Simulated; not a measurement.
## Electronic structure of BFH6OSi2 (SMILES B[Si](O)(F)[SiH3]) in real space

```xyz
11

B    -1.9956    0.3554    0.4269
Si   -0.3058   -0.6743    0.0828
O     0.1659   -1.3977    1.5013
F    -0.5024   -1.8269   -1.0448
Si    1.3821    0.7492   -0.7347
H    -2.8393    0.4728   -0.4141
H    -2.1328    0.9618    1.4496
H     0.9931   -1.8938    1.4737
H     1.5980    1.8842    0.2089
H     2.6691    0.0011   -0.8583
H     1.0328    1.3112   -2.0706
```

Level of theory: RKS PBE0-D4/6-31G* in the program.

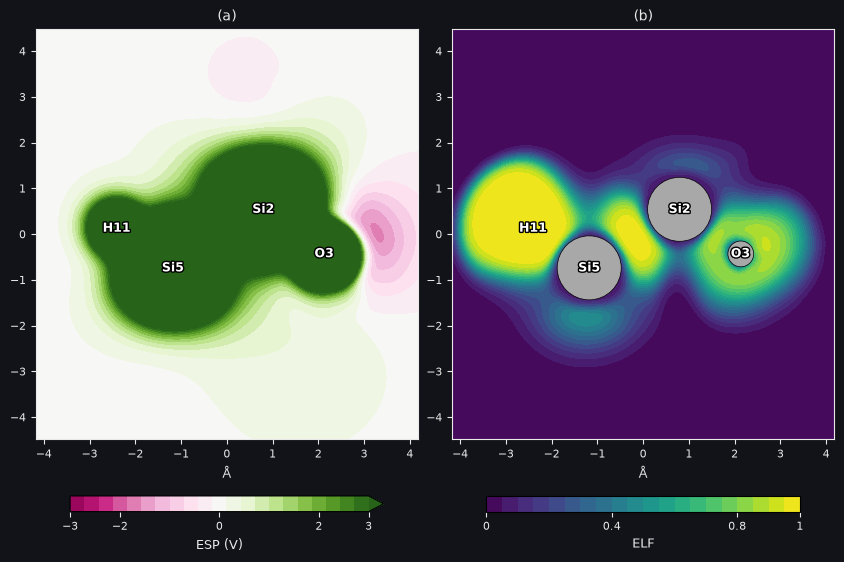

Figure 1. (a) molecular electrostatic potential; (b) ELF on the plane of atoms Si2, Si5 and H11. Grey discs cover the atomic cores in the ELF map.

Q: What do the fields say about this system?

A:
- The section cuts through Si, O and H sites.
- Si–O (1.66 Å): the ELF peaks at about 0.85 between the atoms: a polar covalent bond.
- Si–Si (2.35 Å): the ELF peaks at about 1 between the atoms: localised, covalent bonding.
- Si–H (1.49 Å): the ELF climbs to about 1 towards the hydrogen, as it does in any bond to H.
- The ELF also peaks beside O3, away from the bonds: lone-pair regions.
- In this plane, outside the dense part of the molecule, the potential is most negative (−1.6 V) near O3.

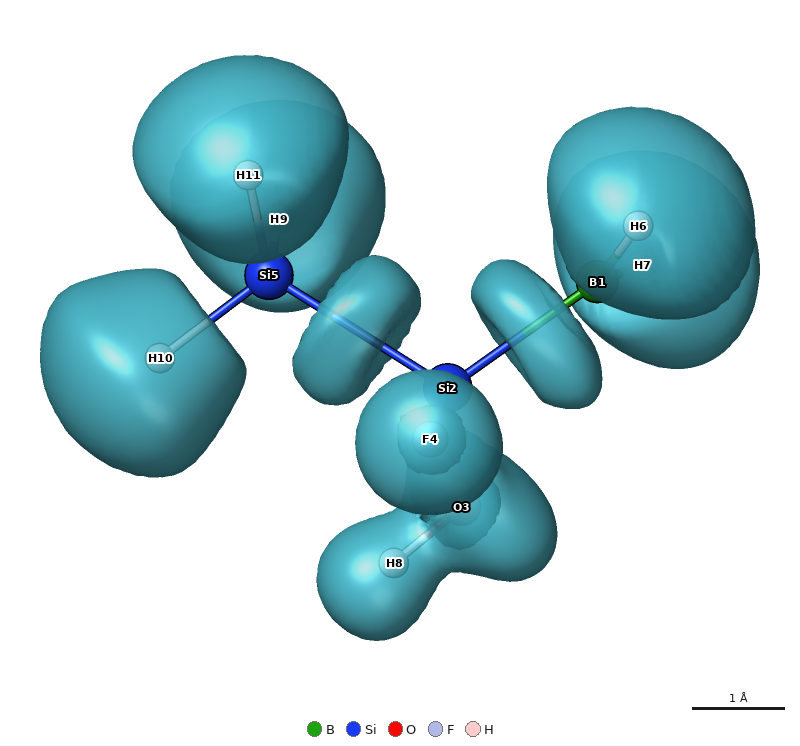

Figure 2. Isosurface of the electron localisation function at 0.75 (cyan), seen across its widest extent. Only the valence region is drawn (cores and ρ < 0.01 e/Å³ removed).

Q: What do the ELF domains correspond to?

A: The ELF exceeds this value in one region between bonded B–Si atoms (shared pairs), one region between bonded Si–Si atoms (shared pairs), five regions around hydrogen nuclei, one region wrapped around F (its lone pairs, merged into a ring or cap) and one joined region spread over several atoms (H, O), in which their bonds and any lone pairs are merged. Profiles from the grid: Si–F (1.62 Å): the ELF peaks at about 0.85 in the valence shell of F, 0.5 Å from its nucleus, and is about 0.50 at the midpoint.

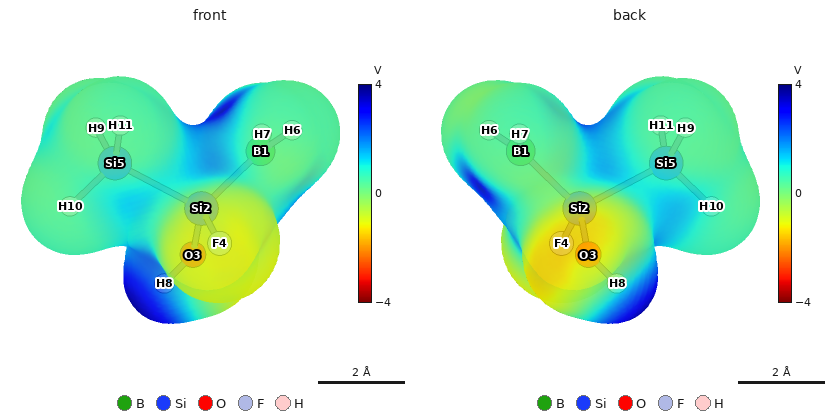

Figure 3. The electrostatic potential painted on the density surface at 0.004 e/bohr³, seen from the front and from behind; red is negative and blue positive.

Q: Describe the electrostatic potential map.

A: The most negative region (about −1.5 V) lies over O3, the most positive (about +3.6 V) over H8. O3 is a likely acceptor of a hydrogen bond.

Run time: the PBE0-D4/6-31G* relaxation behind this (11 atoms in its input) took 34 s of wall time on 2 threads of AMD EPYC 7R13 (Zen 3), with a peak memory of 0.22 GiB. The command was `dft run input.yaml --threads 2 --pin off --max-ram 3072MiB --backend cpu --events-out ev --progress --plain --runs-dir out`. The host was shared, so the time is rough. The program was a development build.
